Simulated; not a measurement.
# Bands of antimonene bilayer along high-symmetry lines

Antimonene bilayer, with a = 4.195 Å in the plane. The bands below were computed with PBE (a plane-wave cutoff of 420 eV and 12 × 12 × 1 k-points). Zero is the top of the valence band.

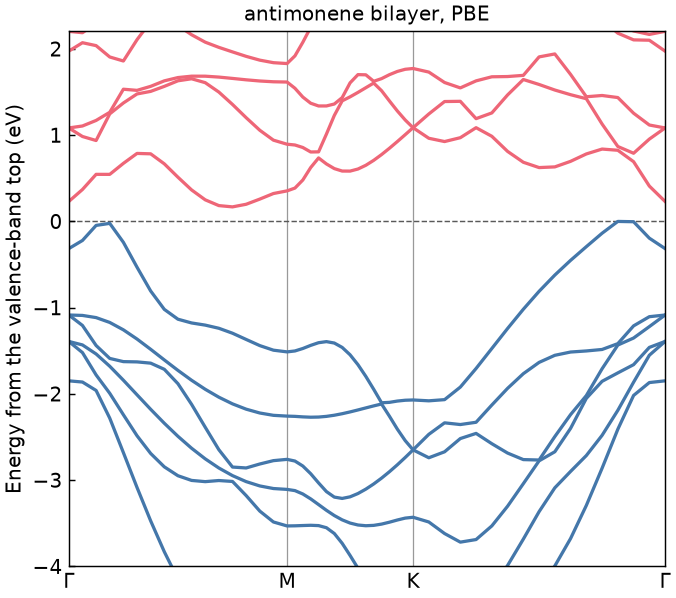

On the lines shown, the highest filled state is between Γ and K (about 19 % of the way from Γ), the lowest empty one between M and Γ (about 25 % of the way from M). That makes an indirect gap of 0.17 eV. Vertical transitions start at 0.55 eV, at Γ. Spin–orbit coupling is left out.

| point | highest filled (eV) | lowest empty (eV) | difference (eV) |
| --- | --- | --- | --- |
| Γ | −0.32 | 0.23 | 0.55 |
| M | −1.51 | 0.35 | 1.87 |
| K | −2.07 | 1.09 | 3.16 |

Run time: 28 s on 4 threads of AMD EPYC 7R43 (Zen 3), shared host (SCF, bands and DOS, PBE-D3(BJ), Sb, 4 atoms, k-mesh 12×12×1, cutoff 420 eV).
